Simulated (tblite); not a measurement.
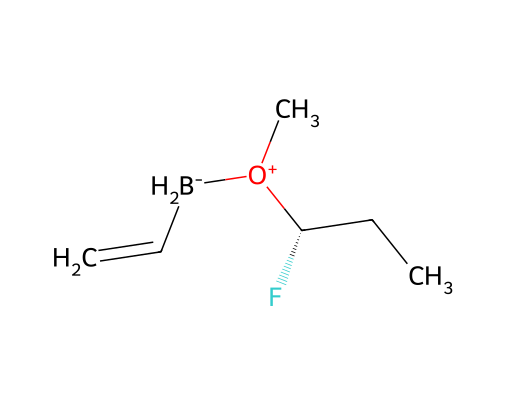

Figure made from data computed with tblite.

2D structure.

Give its SMILES.

Answer. C=C[BH2-][O+](C)[C@@H](F)CC

What is the molecular formula?

Answer. C6H14BFO.

An optimisation with GFN2-xTB gave a structure of which point group?

Answer. C1.

The GFN2-xTB harmonic vibrations run behind this (23 atoms in its input) needed 1.6 s of wall time on one thread of Arm Neoverse N1, with a peak memory of 0.18 GiB. The host was shared with other jobs.
